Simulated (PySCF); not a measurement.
**What a change does: excited-state calculation on C6H4F3O**

System: C6H4F3O, charge +1.
Method of the first run: TDA PBE0/def2-SVPD, vertical, gas phase, core orbitals frozen in the response (PySCF 2.14.0).

The geometry comes from this level: GFN2-xTB. Text and figures count atoms from 1; the logs count them from 0 in places.

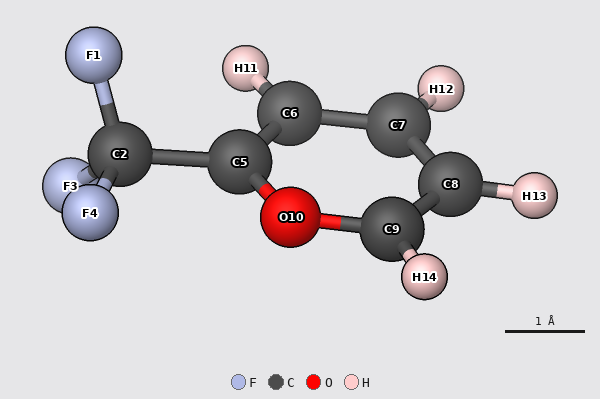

Fig. 1: The structure (ball-and-stick view, seen at a tilt; atoms are numbered from 1 in the order of the input). Bond lengths as drawn: C–C 1.38 to 1.54 Å, C–F 1.32 to 1.33 Å, C–H 1.08 to 1.09 Å and C–O 1.31 Å.

## Input, the first run
```
{"job": {"kind": "uv", "xc": "PBE0", "basis": "def2-SVPD", "nstates": 25, "ntriplets": 0, "tda": true}, "charge": 1, "multiplicity": 1}
F      2.582879     0.249962    -1.356259
C      2.213645    -0.066516    -0.119148
F      2.711802     0.844859     0.709258
F      2.703864    -1.251644     0.190695
C      0.674345    -0.062909    -0.025164
C     -0.076142     1.079493    -0.219926
C     -1.465395     0.967216    -0.115671
C     -2.024021    -0.276210     0.175764
C     -1.170843    -1.350174     0.349404
O      0.124229    -1.222129     0.247605
H      0.406578     2.020910    -0.443257
H     -2.093710     1.835807    -0.259767
H     -3.091935    -0.408820     0.265736
H     -1.495973    -2.360319     0.578563
```

The first line tells a small driver script what to run in PySCF; the rest is the geometry in Å.

Launched with:
```bash
OMP_NUM_THREADS=1 python <driver script> task.json out
```

Hardware: 1 CPU thread, shared host.

## Output (the first run)
```
coarse grid: 13344 points
cycle   1  E = -604.1944550479  dE =  2.322e+00  |g| = 9.301e-01  |ddm| = 8.611e+00
cycle   2  E = -603.9857844202  dE =  2.087e-01  |g| = 1.460e+00  |ddm| = 3.346e+00
cycle   3  E = -604.3573998059  dE = -3.716e-01  |g| = 1.325e-01  |ddm| = 2.276e+00
cycle   4  E = -604.3599115295  dE = -2.512e-03  |g| = 8.501e-02  |ddm| = 4.843e-01
cycle   5  E = -604.3616586330  dE = -1.747e-03  |g| = 1.872e-02  |ddm| = 1.969e-01
cycle   6  E = -604.3617201059  dE = -6.147e-05  |g| = 5.972e-03  |ddm| = 3.676e-02
cycle   7  E = -604.3617272833  dE = -7.177e-06  |g| = 1.703e-03  |ddm| = 1.322e-02
final grid: 134760 points
cycle   8  E = -604.4494621723  dE = -2.976e-05  |g| = 1.124e-02  |ddm| = 1.754e-01
cycle   9  E = -604.4494143824  dE =  4.779e-05  |g| = 1.906e-02  |ddm| = 5.852e-02
cycle  10  E = -604.4494869110  dE = -7.253e-05  |g| = 1.936e-03  |ddm| = 3.686e-02
cycle  11  E = -604.4494878423  dE = -9.313e-07  |g| = 4.254e-04  |ddm| = 5.449e-03
cycle  12  E = -604.4494878767  dE = -3.436e-08  |g| = 1.277e-04  |ddm| = 1.092e-03
cycle  13  E = -604.4494878803  dE = -3.610e-09  |g| = 4.648e-05  |ddm| = 4.114e-04
cycle  14  E = -604.4494878808  dE = -5.027e-10  |g| = 1.516e-05  |ddm| = 1.248e-04
converged SCF energy = -604.4494878808

Static polarisability (au): isotropic 67.532, principal 43.699 71.790 87.106

Singlet excitations
state   eV       nm        f      main configurations
  1   5.6118    220.9   0.23608   H->L 0.87, H-1->L+1 0.08
  2   5.9063    209.9   0.00487   H-2->L 0.91
  3   6.4306    192.8   0.00266   H-1->L 0.55, H->L+1 0.42
  4   6.6012    187.8   0.00008   H-4->L 0.88
  5   6.8255    181.6   0.00098   H-3->L 0.98
  6   7.3051    169.7   0.00096   H-2->L+1 0.79, H-7->L 0.11
  7   7.4125    167.3   0.00010   H-5->L 0.95
  8   7.5299    164.7   0.04675   H-6->L 0.89
  9   7.5565    164.1   0.00144   H-7->L 0.82, H-2->L+1 0.09
 10   8.0500    154.0   0.01013   H-4->L+1 0.86
 11   8.0901    153.3   0.60139   H->L+1 0.44, H-1->L 0.32
 12   8.1663    151.8   0.43996   H-1->L+1 0.72
 13   8.2894    149.6   0.01239   H-3->L+1 0.95
 14   8.4429    146.9   0.00138   H-8->L 0.89, H-10->L 0.09
 15   8.5811    144.5   0.02267   H-9->L 0.91
 16   8.7292    142.0   0.00092   H-10->L 0.81, H-8->L 0.09
 17   8.8446    140.2   0.00004   H-5->L+1 0.68, H-7->L+1 0.24
 18   8.9427    138.6   0.00115   H-7->L+1 0.69, H-5->L+1 0.23
 19   9.0188    137.5   0.06482   H-6->L+1 0.94
 20   9.1853    135.0   0.00066   H->L+2 0.95
 21   9.3636    132.4   0.00043   H-11->L 0.93
 22   9.9054    125.2   0.00087   H-8->L+1 0.94
 23   9.9729    124.3   0.01592   H-9->L+1 0.97
 24  10.0850    122.9   0.01253   H->L+4 0.85
 25  10.2524    120.9   0.00551   H-13->L 0.51, H-10->L+1 0.27, H->L+5 0.11
```

The input of the second run differs as follows (lines with − go, lines with + come):
```diff
-"xc": "PBE0"
-"basis": "def2-SVPD"
-"nstates": 25
-"ntriplets": 0
+"xc": "LDA"
+"basis": "ANO-RCC-VDZP"
+"nstates": 12
+"ntriplets": 2
```

How does the second run compare with the first run?

The total energies belong to different models, so their difference says nothing on which is more stable or more accurate. The HOMO goes from −14.34 to −13.40 eV. The LUMO goes from −8.42 to −9.42 eV. The lowest excitation goes from 5.61 to 4.85 eV. The strongest computed line goes from 8.09 to 5.28 eV (the strongest in each run, whichever transition that is). The functional changes from PBE0 to LDA. The SCF takes 15 iterations against 14. The basis functions go from 244 to 160.

## Output (the second run)
```
coarse grid: 13344 points
cycle   1  E = -601.0084916975  dE =  2.099e+00  |g| = 9.250e-01  |ddm| = 5.596e+00
cycle   2  E = -600.4106415538  dE =  5.979e-01  |g| = 2.045e+00  |ddm| = 2.207e+00
cycle   3  E = -601.1594192960  dE = -7.488e-01  |g| = 2.176e-01  |ddm| = 1.603e+00
cycle   4  E = -601.1644692872  dE = -5.050e-03  |g| = 1.679e-01  |ddm| = 4.070e-01
cycle   5  E = -601.1717157121  dE = -7.246e-03  |g| = 3.121e-02  |ddm| = 1.891e-01
cycle   6  E = -601.1718871398  dE = -1.714e-04  |g| = 1.382e-02  |ddm| = 3.650e-02
cycle   7  E = -601.1719260900  dE = -3.895e-05  |g| = 4.816e-03  |ddm| = 1.688e-02
cycle   8  E = -601.1719322443  dE = -6.154e-06  |g| = 1.231e-03  |ddm| = 6.560e-03
final grid: 134760 points
cycle   9  E = -601.1679469392  dE = -4.683e-05  |g| = 5.541e-03  |ddm| = 3.516e-02
cycle  10  E = -601.1679150058  dE =  3.193e-05  |g| = 1.252e-02  |ddm| = 1.774e-02
cycle  11  E = -601.1679529529  dE = -3.795e-05  |g| = 2.188e-03  |ddm| = 1.453e-02
cycle  12  E = -601.1679542229  dE = -1.270e-06  |g| = 4.318e-04  |ddm| = 2.598e-03
cycle  13  E = -601.1679542601  dE = -3.720e-08  |g| = 2.036e-04  |ddm| = 6.206e-04
cycle  14  E = -601.1679542702  dE = -1.008e-08  |g| = 6.346e-05  |ddm| = 2.464e-04
cycle  15  E = -601.1679542711  dE = -8.972e-10  |g| = 2.135e-05  |ddm| = 8.297e-05
converged SCF energy = -601.1679542711

Static polarisability (au): isotropic 64.394, principal 37.790 69.262 86.128

Singlet excitations
state   eV       nm        f      main configurations
  1   4.8534    255.5   0.00042   H-2->L 0.98
  2   4.9563    250.2   0.00413   H-1->L 0.97
  3   5.2826    234.7   0.18106   H->L 0.65, H-6->L 0.24
  4   5.4886    225.9   0.00068   H-4->L 0.93
  5   5.7618    215.2   0.00009   H-5->L 0.89
  6   5.9573    208.1   0.04599   H-6->L 0.53, H->L 0.18, H-3->L 0.11
  7   6.0768    204.0   0.00236   H->L+1 0.39, H-3->L 0.31, H-6->L 0.15
  8   6.1307    202.2   0.00120   H-2->L+1 0.93
  9   6.1790    200.7   0.00256   H-1->L+1 0.94
 10   6.4516    192.2   0.00030   H-7->L 0.98
 11   6.6186    187.3   0.00586   H-8->L 0.70, H-9->L 0.23
 12   6.6429    186.6   0.00711   H-9->L 0.69, H-8->L 0.23

Triplet excitations (Tamm-Dancoff, eV): 3.6444 4.6761
```

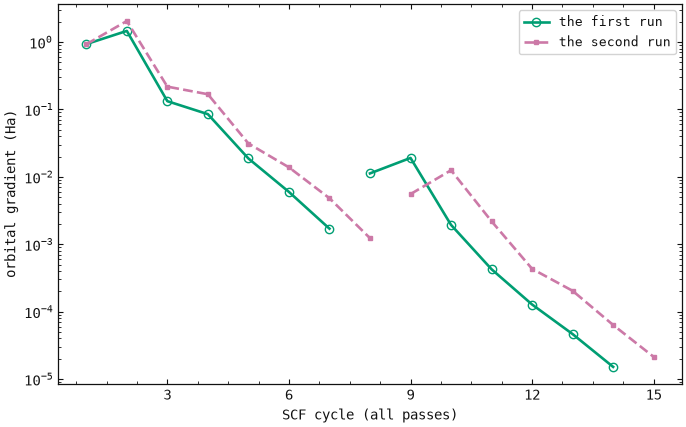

Fig. 2: Convergence of the two runs: orbital gradient against the SCF cycle. A break in a curve parts two SCF passes (coarse and final grid). The first run takes 14 cycles in all, and the second run takes 15.

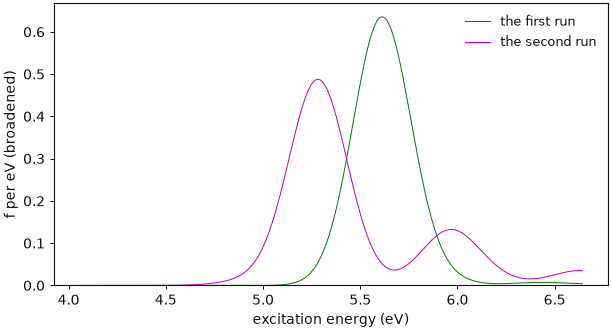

Fig. 3: Absorption of the two runs from their computed states, each broadened by a Gaussian of 0.35 eV full width; the range ends where the shorter list of states ends.

## The two runs side by side

| quantity | the first run | the second run |
| --- | --- | --- |
| outcome | converged | converged |
| total energy (hartree) | −604.449488 | −601.167954 |
| HOMO (eV) | −14.34 | −13.40 |
| LUMO (eV) | −8.42 | −9.42 |
| lowest excitation (eV) | 5.61 | 4.85 |
| SCF iterations | 14 | 15 |
| strongest computed line (eV) | 8.09 | 5.28 |
| basis functions | 244 | 160 |
| wall time (shared host) | 89 s | 2.6 min |

Hardware for the timed runs behind this: one thread of Arm Neoverse N1. The machines were shared with other jobs.
